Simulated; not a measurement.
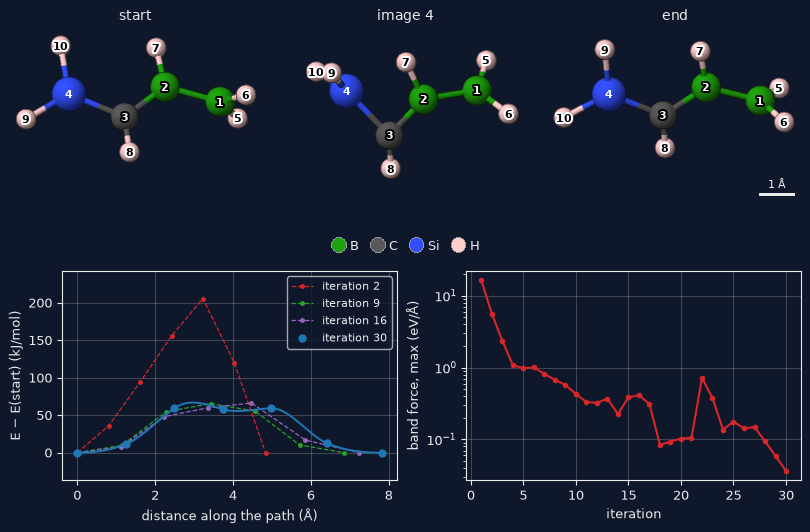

NEB run on CH₆B₂Si. Images are numbered from 0 (start) to 6 (end). The plot follows the band through its iterations. The picture is a ball-and-stick view, seen at a tilt.

Computed with RKS PBE0-D4/6-31G. Run with 5 movable images; climbing image; force threshold 0.05 eV/Å; iteration limit 60; starting path through a guess of the saddle point.

### Judge this run.

The run is converged, with reservations. The band converged in 30 iterations. The largest component of the band force went from 16 to 0.036 eV/Å. The climbing image converged on the top of the path. Its vibrational analysis gives one imaginary mode (391i cm⁻¹), as a transition state must have. The first iteration put the highest image at 597.2 kJ/mol. The barrier is about 59.3 kJ/mol in both directions, with image 4 at the top; the ends have the same energy.

The run took 5.8 min on 1 thread of Arm Neoverse V1, on a shared host, peak memory 0.12 GiB.
